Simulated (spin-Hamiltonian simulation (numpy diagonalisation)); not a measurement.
# Pb³⁺: a simulated EPR spectrum

A spin Hamiltonian for Pb³⁺ (an ion with a single 6s electron), solved numerically at 9.3 GHz and averaged over a powder, gives this EPR spectrum. It is a simulation with set parameters, not a fit to a sample.

Parameters: spin S = 1/2; g = 2.0162; A(²⁰⁷Pb) = 32570, 32890 and 32870 MHz along x, y and z for the 22.1 % of Pb atoms that are ²⁰⁷Pb; line width 7.1 mT from peak to peak.

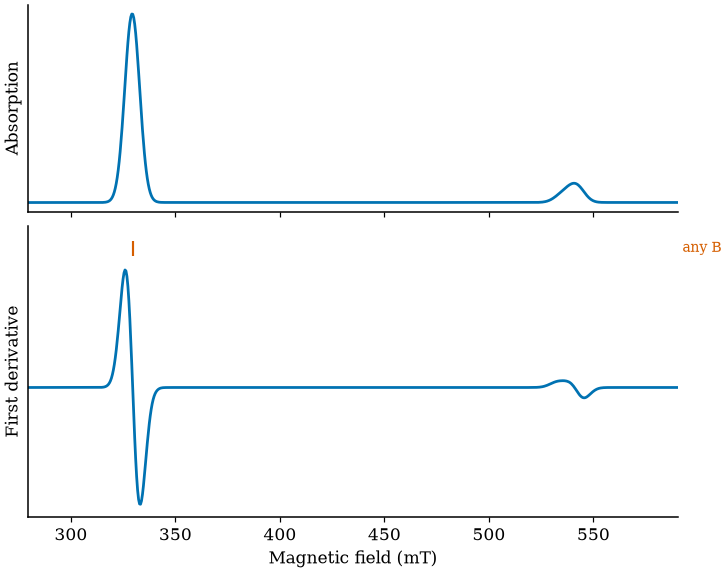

The mark above the curve shows the computed position, which hardly depends on the direction of the field, hyperfine splitting left out.

**Where do ²⁰⁷Pb atoms absorb, and why not evenly on both sides of 330 mT?** At 543.2 mT for a field along z. The hyperfine coupling of 32.8 GHz isn't small beside the microwave quantum of 9.3 GHz, so electron and nuclear spin don't follow the field separately.
